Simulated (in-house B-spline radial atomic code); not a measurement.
System: Po⁵⁵⁺ (Z = 84, 29 electrons), configuration [Ar] 3d10 4s1. Computed with an in-house B-spline radial code: Dirac-Hartree-Fock, average of configuration, Fermi nucleus, basis-set limit.

```
Z = 84
electrons = 29.0
configuration = [Ar] 3d10 4s1
hamiltonian = dirac
method = hf
spin_polarised = False
nucleus = fermi
rms_radius = 5.5628
mass_number = 209
atomic_mass = 208.982430361
speed_of_light = 137.035999084
```

Wanted: the number of electrons inside radius r (solid) and the radial density 4πr²ρ (dashed).

The count levels off at 29 electrons. Half of them lie within 0.117 bohr, 90 % within 0.233 bohr and 99 % within 0.392 bohr. The radial density has minima at 0.021 and 0.090 bohr, where the count stands at 2.1 and 11.2; these part the shells that the density resolves.

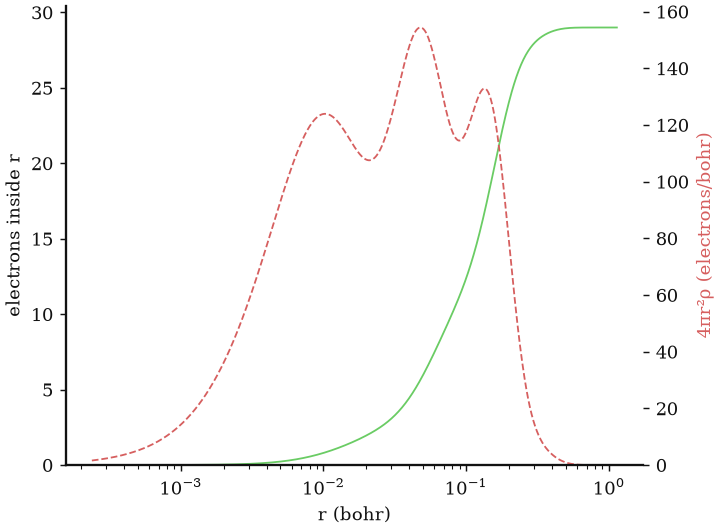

Time and hardware: a run of the calculation behind this needed 0.48 s (wall time) on one thread (processor not recorded).
